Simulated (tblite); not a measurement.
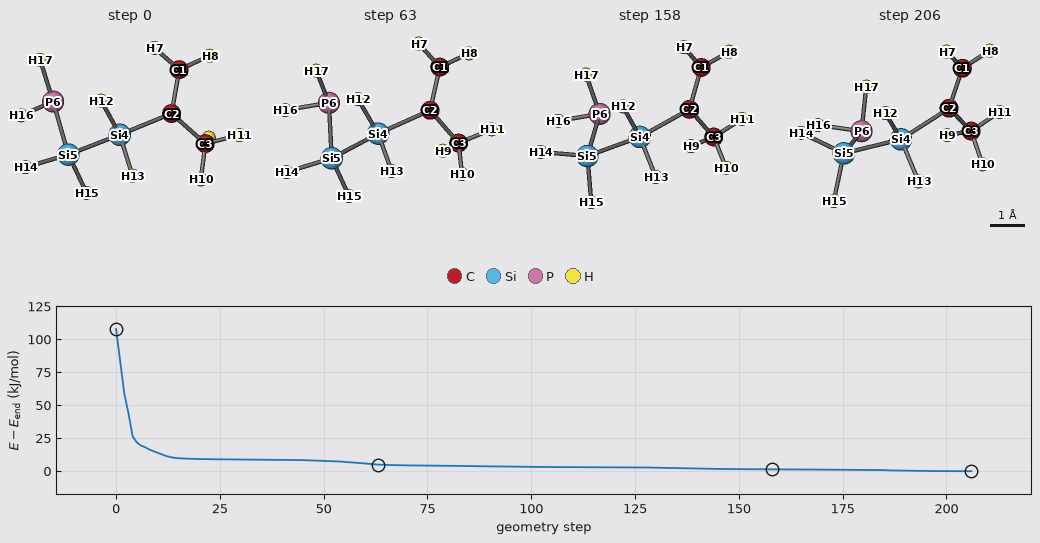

Frames of a relaxation of C3H11PSi2, marked on the history of the run. The picture is a ball-and-stick view, seen at a tilt.

Method: GFN2-xTB geometry optimisation, gas phase in tblite. 

Describe the path.

The atom that moves furthest after the best rigid fit is H17 (1.80 Å). Largest moves by element: H 1.80 Å, P 1.33 Å, C 0.69 Å, Si 0.20 Å. Near-neighbour distances that change, for instance: Si4–Si5 2.235 → 2.328 Å, P6–H16 1.458 → 1.379 Å, Si5–P6 2.187 → 2.246 Å, C3–H11 1.141 → 1.088 Å. Bond angles that change, for instance: H16–P6–H17 112.0° → 92.3°, Si5–P6–H17 113.2° → 95.1°, Si5–P6–H16 113.0° → 95.6°. Among other motions, groups turn about Si4–Si5 by about 55°, C2–C3 by about 50°. After 206 geometry steps the energy has fallen by 107.9 kJ/mol. From step 0 to 63: H9 moves most (0.88 Å), energy −102.9 kJ/mol. From step 63 to 158: H15 moves most (0.72 Å), energy −3.58 kJ/mol. From step 158 to 206: H17 moves most (0.84 Å), energy −1.43 kJ/mol.

```csv
step,"E − E(0), kJ/mol"
0,0.00
1,-24.67
2,-49.18
3,-64.10
4,-81.50
5,-86.10
6,-88.48
7,-89.71
8,-91.46
9,-92.75
10,-93.95
20,-98.66
31,-99.08
41,-99.34
51,-100.25
62,-102.62
72,-103.58
82,-103.91
93,-104.45
103,-104.76
113,-104.88
123,-105.03
134,-105.57
144,-106.16
154,-106.43
165,-106.64
175,-106.88
185,-107.09
196,-107.82
206,-107.94
```

Time and hardware: the GFN2-xTB geometry optimisation behind this (17 atoms in its input) needed 2.9 s of wall time on one thread of Arm Neoverse N1, with a peak memory of 0.18 GiB. The host was shared with other jobs.
